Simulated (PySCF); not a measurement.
# Run report: C7H4F2O, NMR shielding calculation

- system: C7H4F2O
- method: GIAO PBE0/pcSseg-1 NMR shielding, non-relativistic, gas phase (PySCF 2.14.0)

The geometry comes from this level: GFN2-xTB, NEB image 8 of 0 to 8. It belongs to a series of runs on one base structure; here: NEB image 8 of 0 to 8. Figures and captions count atoms from 1; the log counts them from 0 in places.

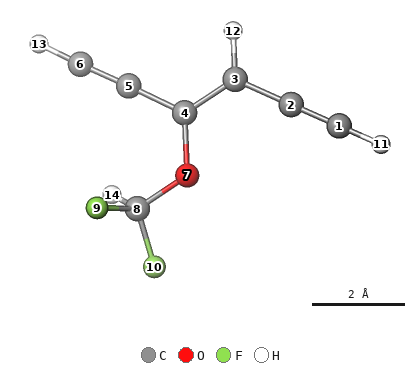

*The input geometry (ball-and-stick view, seen at a tilt; atoms are numbered from 1 in the order of the input).*

Bond lengths as drawn: C–C 1.20 to 1.41 Å, C–F 1.34 to 1.36 Å, C–H 1.05 to 1.11 Å and C–O 1.34 to 1.39 Å.

Input
```
{"job": {"kind": "nmr", "xc": "PBE0", "basis": "pcSseg-1", "pop": false}, "charge": 0, "multiplicity": 1}
C      3.086900    -1.539200    -0.151600
C      2.341300    -0.599200    -0.079300
C      1.477500     0.502000     0.008300
C      0.158800     0.387700     0.253700
C     -0.680700     1.518700     0.351900
C     -1.416600     2.464000     0.451600
O     -0.385800    -0.880100     0.433100
C     -1.716500    -0.983600     0.596800
F     -2.085300    -0.743200     1.884000
F     -2.067900    -2.251700     0.343900
H      3.738400    -2.359200    -0.208500
H      1.903900     1.485800    -0.120800
H     -2.033700     3.308300     0.536800
H     -2.320900    -0.310900    -0.042100
```

The first line tells a small driver script what to run in PySCF; the rest is the geometry in Å.

Launched with:
```bash
OMP_NUM_THREADS=1 python <driver script> task.json out
```

The program's output
```
coarse grid: 13344 points
cycle   1  E = -543.0052989725  dE =  1.871e+00  |g| = 9.199e-01  |ddm| = 3.883e+00
cycle   2  E = -542.8608914409  dE =  1.444e-01  |g| = 1.306e+00  |ddm| = 1.624e+00
cycle   3  E = -543.1529367337  dE = -2.920e-01  |g| = 1.813e-01  |ddm| = 9.890e-01
cycle   4  E = -543.1585770221  dE = -5.640e-03  |g| = 1.117e-01  |ddm| = 2.176e-01
cycle   5  E = -543.1614824595  dE = -2.905e-03  |g| = 2.603e-02  |ddm| = 8.556e-02
cycle   6  E = -543.1616267424  dE = -1.443e-04  |g| = 1.044e-02  |ddm| = 3.357e-02
cycle   7  E = -543.1616537845  dE = -2.704e-05  |g| = 2.754e-03  |ddm| = 1.055e-02
cycle   8  E = -543.1616554087  dE = -1.624e-06  |g| = 8.604e-04  |ddm| = 2.947e-03
final grid: 134360 points
cycle   9  E = -543.2487166150  dE = -4.594e-05  |g| = 1.041e-02  |ddm| = 6.503e-02
cycle  10  E = -543.2486942309  dE =  2.238e-05  |g| = 1.541e-02  |ddm| = 1.891e-02
cycle  11  E = -543.2487357404  dE = -4.151e-05  |g| = 1.949e-03  |ddm| = 1.199e-02
cycle  12  E = -543.2487365321  dE = -7.917e-07  |g| = 6.632e-04  |ddm| = 1.945e-03
cycle  13  E = -543.2487366247  dE = -9.263e-08  |g| = 2.186e-04  |ddm| = 6.130e-04
cycle  14  E = -543.2487366344  dE = -9.650e-09  |g| = 9.883e-05  |ddm| = 2.066e-04
cycle  15  E = -543.2487366363  dE = -1.857e-09  |g| = 2.501e-05  |ddm| = 7.989e-05
cycle  16  E = -543.2487366364  dE = -1.305e-10  |g| = 1.106e-05  |ddm| = 2.480e-05
```

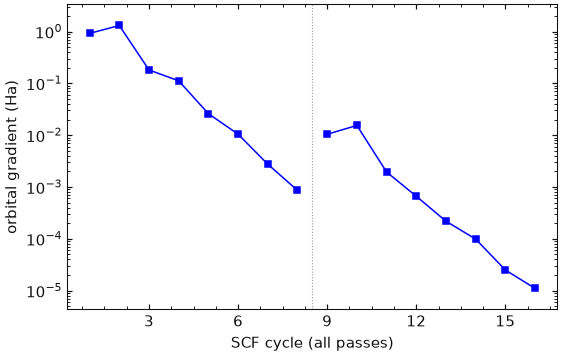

*Convergence of the self-consistent field: orbital gradient against the SCF cycle. The dotted line marks the change from a coarse to the final integration grid.*

The first 8 cycles use a coarse grid, the final grid takes over at cycle 9, and the field converges after 16 cycles in all.

```
converged SCF energy = -543.2487366364

GIAO shielding tensors (ppm)
atom      isotropic    diamagn.    paramagn.     s11        s22        s33       span
  0 C       81.786     259.256    -177.470     29.161     42.140    174.058    144.897
  1 C      106.494     248.982    -142.488      3.863     17.053    298.566    294.703
  2 C       77.165     258.773    -181.609    -19.739     99.235    151.998    171.738
  3 C       36.929     250.360    -213.432    -66.697     71.299    106.184    172.881
  4 C      107.338     254.288    -146.950     11.500     13.461    297.054    285.554
  5 C       86.943     258.016    -171.073     25.121     45.358    190.349    165.229
  6 O      151.564     401.226    -249.661    113.711    127.423    213.558     99.848
  7 C       63.865     237.151    -173.287     46.833     68.175     76.586     29.753
  8 F      256.750     470.174    -213.425    169.300    253.811    347.138    177.838
  9 F      281.880     468.489    -186.609    185.972    310.539    349.130    163.157
 10 H       28.105      34.046      -5.941     24.703     25.144     34.468      9.765
 11 H       25.990      27.586      -1.596     22.140     26.555     29.276      7.135
 12 H       28.301      33.303      -5.002     24.554     24.973     35.376     10.822
 13 H       24.628      27.071      -2.443     21.221     25.244     27.420      6.199
```

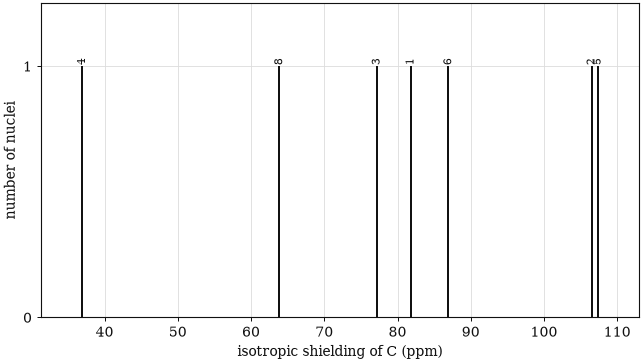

*Isotropic shieldings of the carbon nuclei in this fixed geometry, labelled by atom number; shielding grows to the right, so chemical shift grows to the left.*

The least shielded is C4 (36.9 ppm), the most shielded C5 (107.3 ppm).

Summary

| quantity | value |
| --- | --- |
| outcome | converged |
| total energy | −543.248737 hartree |
| HOMO | −6.94 eV |
| LUMO | −1.97 eV |
| dipole moment | 2.79 D |
| isotropic shielding, C | 36.9 to 107.3 ppm |
| isotropic shielding, O | 151.6 ppm |
| isotropic shielding, F | 256.7 to 281.9 ppm |
| isotropic shielding, H | 24.6 to 28.3 ppm |
| hardware | 1 CPU thread, shared host |
| wall time | 64 s |
| peak memory | 0.86 GiB |

Hardware: one thread of AMD EPYC. The machine was shared with other jobs.
